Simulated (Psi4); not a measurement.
Run report: C$_{2}$H$_{4}$Br$_{2}$ (charge +1), energy and gradient calculation (part 1 of 2)

System: C$_{2}$H$_{4}$Br$_{2}$, charge +1, multiplicity 2.
Method: B3LYP/6-31G*, UKS (Psi4 1.11).

The geometry is that of the parent species in another charge or spin state. The geometry comes from this level: PBE0-D4/def2-TZVP.

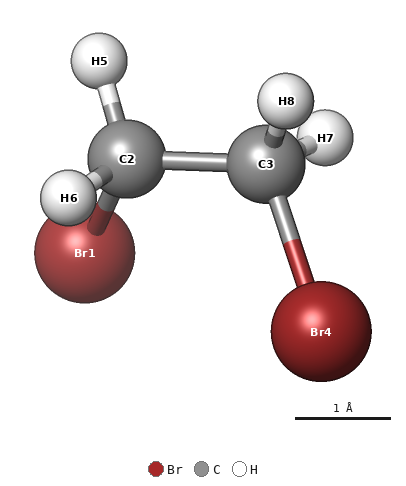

*The structure as given in the input (ball-and-stick view, seen at a tilt; atoms are numbered from 1 in the order of the input).*

Bond lengths as drawn: Br–C 1.94 Å, C–C 1.50 Å and C–H 1.09 Å.

### Input file (input.json)
```
{
 "schema_name": "qcschema_input",
 "schema_version": 1,
 "molecule": {
  "schema_name": "qcschema_molecule",
  "schema_version": 2,
  "symbols": ["Br", "C", "C", "Br", "H", "H", "H", "H"],
  "geometry": [-4.03815576, 0.38304749, -1.26762828, -0.85888052, 1.13855999, 0.38626002, 1.20659013, -0.67803373, -0.3050018, 0.65649086, -4.04250213, 1.03330224, -0.34411913, 3.03754577, -0.22657816, -1.23588089, 1.145363, 2.40694416, 1.40538932, -0.88174621, -2.34061478, 2.99086954, -0.03703863, 0.5022892],
  "molecular_charge": 1,
  "molecular_multiplicity": 2,
  "fix_symmetry": "c1",
  "fix_com": true,
  "fix_orientation": true
 },
 "driver": "gradient",
 "model": {
  "method": "b3lyp",
  "basis": "6-31G*"
 },
 "keywords": {
  "reference": "uks",
  "puream": false,
  "e_convergence": 1e-09,
  "d_convergence": 1e-08,
  "scf_type": "pk",
  "dft_radial_points": 99,
  "dft_spherical_points": 590,
  "maxiter": 200,
  "scf_properties": ["WIBERG_LOWDIN_INDICES", "DIPOLE", "QUADRUPOLE"]
 }
}
```

Run on 1 thread of Intel Xeon @ 2.90GHz (Ice Lake), 64 GiB of memory available, shared host.

Command:
```bash
psi4 --qcschema input.json -n 1 --memory 1600MB
```

### Log
```
Psi4 1.11 release

gradient() will perform analytic gradient computation.

   => Loading Basis Set <=

    Name: 6-31G*
    Role: ORBITAL
    Keyword: BASIS

         ---------------------------------------------------------
                                   SCF
                              UKS Reference
                        1 Threads,   1525 MiB Core
         ---------------------------------------------------------

  ==> Geometry <==

    Molecular point group: c1
    Full point group: C1

    Geometry (in Bohr), charge = 1, multiplicity = 2:

       Center              X                  Y                   Z               Mass
    ------------   -----------------  -----------------  -----------------  -----------------
         BR          -4.038155760000     0.383047490000    -1.267628280000    78.918337600000
         C           -0.858880520000     1.138559990000     0.386260020000    12.000000000000
         C            1.206590130000    -0.678033730000    -0.305001800000    12.000000000000
         BR           0.656490860000    -4.042502130000     1.033302240000    78.918337600000
         H           -0.344119130000     3.037545770000    -0.226578160000     1.007825032230
         H           -1.235880890000     1.145363000000     2.406944160000     1.007825032230
         H            1.405389320000    -0.881746210000    -2.340614780000     1.007825032230
         H            2.990869540000    -0.037038630000     0.502289200000     1.007825032230

  Running in c1 symmetry.

  Rotational constants: A =      0.05887  B =      0.03123  C =      0.02084 [cm^-1]
  Rotational constants: A =   1764.94403  B =    936.37251  C =    624.77635 [MHz]
  Nuclear repulsion =  454.333054278565953

  Charge       = 1
  Multiplicity = 2
  Electrons    = 85
  Nalpha       = 43
  Nbeta        = 42

  ==> Algorithm <==

  SCF Algorithm Type is PK.
  DIIS enabled.
  MOM disabled.
  Fractional occupation disabled.
  Guess Type is SAD.
  Energy threshold   = 1.00e-09
  Density threshold  = 1.00e-08
  Integral threshold = 1.00e-12

  ==> Primary Basis <==

  Basis Set: 6-31G*
    Blend: 6-31G*
    Number of shells: 44
    Number of basis functions: 108
    Number of Cartesian functions: 108
    Spherical Harmonics?: false
    Max angular momentum: 2

  ==> DFT Potential <==

   => LibXC <=

    Version 7.1.2

   => Composite Functional: B3LYP <=

    B3LYP Hyb-GGA Exchange-Correlation Functional

    Deriv               =              1
    GGA                 =           TRUE
    Meta                =          FALSE

    Exchange Hybrid     =           TRUE
    MP2 Hybrid          =          FALSE

   => Exchange Functionals <=

    0.0800   Slater exchange
    0.7200         Becke 88

   => Exact (HF) Exchange <=

    0.2000               HF

   => Correlation Functionals <=

    0.1900   Vosko, Wilk & Nusair (VWN5_RPA)
    0.8100   Lee, Yang & Parr

   => LibXC Density Thresholds  <==

    XC_HYB_GGA_XC_B3LYP:  1.00E-15

   => Molecular Quadrature <=

    Radial Scheme          =       TREUTLER
    Pruning Scheme         =           NONE
    Nuclear Scheme         =       TREUTLER

    Blocking Scheme        =         OCTREE
    BS radius alpha        =              1
    Pruning alpha          =              1
    Radial Points          =             99
    Spherical Points       =            590
    Total Points           =         434475
    Total Blocks           =           3124
    Max Points             =            256
    Max Functions          =             92
    Weights Tolerance      =       1.00E-15

  ==> Integral Setup <==

  Using in-core PK algorithm.
   Calculation information:
      Number of atoms:                   8
      Number of AO shells:              44
      Number of primitives:            132
      Number of atomic orbitals:       108
      Number of basis functions:       108

      Integral cutoff                 1.00e-12
      Number of threads:                 1

  Performing in-core PK
  Using 34650882 doubles for integral storage.
  We computed 403524 shell quartets total.
  Whereas there are 490545 unique shell quartets.

  ==> DiskJK: Disk-Based J/K Matrices <==

    J tasked:                  Yes
    K tasked:                  Yes
    wK tasked:                  No
    Memory [MiB]:             1037
    Schwarz Cutoff:          1E-12

  Cached 11.1% of DFT collocation blocks in 0.097 [GiB].

  Minimum eigenvalue in the overlap matrix is 7.2259551094E-04.
  Reciprocal condition number of the overlap matrix is 1.0609558522E-04.
    Using symmetric orthogonalization.

  ==> Pre-Iterations <==

  SCF Guess: Superposition of Atomic Densities via on-the-fly atomic UHF (no occupation information).

   -------------------------
    Irrep   Nso     Nmo
   -------------------------
     A        108     108
   -------------------------
    Total     108     108
   -------------------------

  ==> Iterations <==

                        Total Energy        Delta E     RMS |[F,P]|

   @UKS iter SAD: -5223.13688066540817   -5.22314e+03   0.00000e+00
   @UKS iter   1: -5225.44844239126815   -2.31156e+00   2.06314e-02 ADIIS/DIIS
   @UKS iter   2: -5225.58000473381253   -1.31562e-01   1.75603e-02 ADIIS/DIIS
   @UKS iter   3: -5226.01847076062677   -4.38466e-01   1.07228e-03 ADIIS/DIIS
   @UKS iter   4: -5226.02412700051809   -5.65624e-03   4.85501e-04 ADIIS/DIIS
   @UKS iter   5: -5226.02549870761868   -1.37171e-03   1.40302e-04 ADIIS/DIIS
   @UKS iter   6: -5226.02561099996547   -1.12292e-04   3.63665e-05 DIIS
   @UKS iter   7: -5226.02561370067906   -2.70071e-06   3.24662e-05 DIIS
   @UKS iter   8: -5226.02562457351632   -1.08728e-05   3.06345e-06 DIIS
   @UKS iter   9: -5226.02562492980451   -3.56288e-07   1.42081e-06 DIIS
   @UKS iter  10: -5226.02562517651495   -2.46710e-07   9.60123e-07 DIIS
   @UKS iter  11: -5226.02562537021277   -1.93698e-07   5.65105e-07 DIIS
   @UKS iter  12: -5226.02562547183879   -1.01626e-07   2.73637e-07 DIIS
   @UKS iter  13: -5226.02562548595597   -1.41172e-08   1.20614e-07 DIIS
   @UKS iter  14: -5226.02562548648712   -5.31145e-10   5.72616e-08 DIIS
   @UKS iter  15: -5226.02562548653714   -5.00222e-11   1.20364e-08 DIIS
   @UKS iter  16: -5226.02562548654078   -3.63798e-12   6.05697e-09 DIIS
  Energy and wave function converged.

  ==> Post-Iterations <==

   Electrons on quadrature grid:
      Nalpha   =   42.9999992660 ; deviation = -7.340e-07
      Nbeta    =   41.9999992248 ; deviation = -7.752e-07
      Ntotal   =   84.9999984909 ; deviation = -1.509e-06

   @Spin Contamination Metric:   2.472668491E-03
   @S^2 Expected:                7.500000000E-01
   @S^2 Observed:                7.524726685E-01
   @S   Expected:                5.000000000E-01
   @S   Observed:                5.000000000E-01

    Orbital Energies [Eh]
    ---------------------

    Alpha Occupied:

       1A   -483.113027     2A   -483.113025     3A    -62.770408
       4A    -62.770407     5A    -56.591096     6A    -56.591093
       7A    -56.590375     8A    -56.590372     9A    -56.586768
      10A    -56.586766    11A    -10.465439    12A    -10.465178
      13A     -8.957776    14A     -8.957775    15A     -6.785047
      16A     -6.785045    17A     -6.782176    18A     -6.782174
      19A     -6.771153    20A     -6.771151    21A     -2.881057
      22A     -2.881048    23A     -2.880684    24A     -2.880666
      25A     -2.872449    26A     -2.872447    27A     -2.869777
      28A     -2.869775    29A     -2.867799    30A     -2.867790
      31A     -1.082991    32A     -1.036754    33A     -0.948297
      34A     -0.832771    35A     -0.700231    36A     -0.690046
      37A     -0.646072    38A     -0.605642    39A     -0.594289
      40A     -0.536707    41A     -0.528891    42A     -0.517586
      43A     -0.510199

    Alpha Virtual:

      44A     -0.228832    45A     -0.205271    46A     -0.104502
      47A     -0.061439    48A     -0.043373    49A     -0.042618
      50A     -0.023051    51A      0.012034    52A      0.055898
      53A      0.120446    54A      0.128909    55A      0.140138
      56A      0.145388    57A      0.153089    58A      0.187555
      59A      0.213936    60A      0.262237    61A      0.271570
      62A      0.322554    63A      0.350400    64A      0.358222
      65A      0.365979    66A      0.378206    67A      0.390245
      68A      0.417137    69A      0.522075    70A      0.544320
      71A      0.572684    72A      0.630283    73A      0.663381
      74A      0.670913    75A      0.697825    76A      0.724097
      77A      0.759970    78A      0.789925    79A      0.943909
      80A      1.256899    81A      1.304147    82A      1.345882
      83A      1.502065    84A      1.555451    85A      1.697004
      86A      1.740909    87A      1.745715    88A      1.978153
      89A      1.990245    90A      2.080377    91A      2.087612
      92A      2.355760    93A      3.862584    94A      4.097997
      95A      4.463733    96A      4.465041    97A      4.465168
      98A      4.481528    99A      4.518663   100A      4.536445
     101A      4.558536   102A      4.568279   103A      4.722369
     104A      4.725200   105A      6.041993   106A      6.043278
     107A     90.082081   108A     90.105538

    Beta Occupied:

       1A   -483.111663     2A   -483.111661     3A    -62.769629
       4A    -62.769627     5A    -56.590095     6A    -56.590092
       7A    -56.587755     8A    -56.587752     9A    -56.586199
      10A    -56.586197    11A    -10.465445    12A    -10.465183
      13A     -8.955651    14A     -8.955649    15A     -6.783607
      16A     -6.783606    17A     -6.776847    18A     -6.776845
      19A     -6.770191    20A     -6.770190    21A     -2.878362
      22A     -2.878348    23A     -2.877386    24A     -2.877360
      25A     -2.871650    26A     -2.871648    27A     -2.866762
      28A     -2.866758    29A     -2.865790    30A     -2.865788
      31A     -1.074109    32A     -1.019467    33A     -0.936285
      34A     -0.827733    35A     -0.695062    36A     -0.684915
      37A     -0.643847    38A     -0.597498    39A     -0.588162
      40A     -0.510579    41A     -0.504378    42A     -0.490965

    Beta Virtual:

      43A     -0.447478    44A     -0.224227    45A     -0.201023
      46A     -0.103116    47A     -0.060804    48A     -0.041538
      49A     -0.041176    50A     -0.021238    51A      0.017010
      52A      0.060343    53A      0.130519    54A      0.133052
      55A      0.145565    56A      0.148766    57A      0.157167
      58A      0.199007    59A      0.218930    60A      0.271292
      61A      0.284633    62A      0.329867    63A      0.370141
      64A      0.376342    65A      0.381925    66A      0.387185
      67A      0.403724    68A      0.431826    69A      0.524976
      70A      0.547726    71A      0.578452    72A      0.636494
      73A      0.666084    74A      0.673224    75A      0.700775
      76A      0.727599    77A      0.763397    78A      0.797137
      79A      0.945705    80A      1.258022    81A      1.304785
      82A      1.347491    83A      1.509022    84A      1.562557
      85A      1.697669    86A      1.741454    87A      1.747786
      88A      1.978690    89A      1.992251    90A      2.081355
      91A      2.088410    92A      2.355679    93A      3.862687
      94A      4.098323    95A      4.471027    96A      4.472246
      97A      4.473022    98A      4.488895    99A      4.524737
     100A      4.539752   101A      4.561187   102A      4.574129
     103A      4.725811   104A      4.728300   105A      6.050155
     106A      6.051408   107A     90.085400   108A     90.108854

    Final Occupation by Irrep:
              A
    DOCC [    42 ]
    SOCC [     1 ]
    NA   [    43 ]
    NB   [    42 ]

  @UKS Final Energy: -5226.02562548654078

   => Energetics <=

    Nuclear Repulsion Energy =            454.3330542785659532
    One-Electron Energy =               -8153.8832208380545126
    Two-Electron Energy =                2630.0417252056095094
    DFT Exchange-Correlation Energy =    -156.5171841326622371
    Empirical Dispersion Energy =           0.0000000000000000
    VV10 Nonlocal Energy =                  0.0000000000000000
    Total Energy =                      -5226.0256254865407755

  UHF NO Occupations:
  HONO-2 :   41  A 1.9998321
  HONO-1 :   42  A 1.9992371
  HONO-0 :   43  A 1.0000000
  LUNO+0 :   44  A 0.0007629
  LUNO+1 :   45  A 0.0001679
  LUNO+2 :   46  A 0.0001485
  LUNO+3 :   47  A 0.0000582

Computation Completed

Properties will be evaluated at   0.000000,   0.000000,   0.000000 [a0]

Properties computed using the SCF density matrix

 Multipole Moments:
```

Run time: the Psi4 run behind this (8 atoms in its input) took 61 s of wall time on one thread of Intel Xeon Platinum 8375C (Ice Lake). The machine was shared with other jobs, which can slow a run.
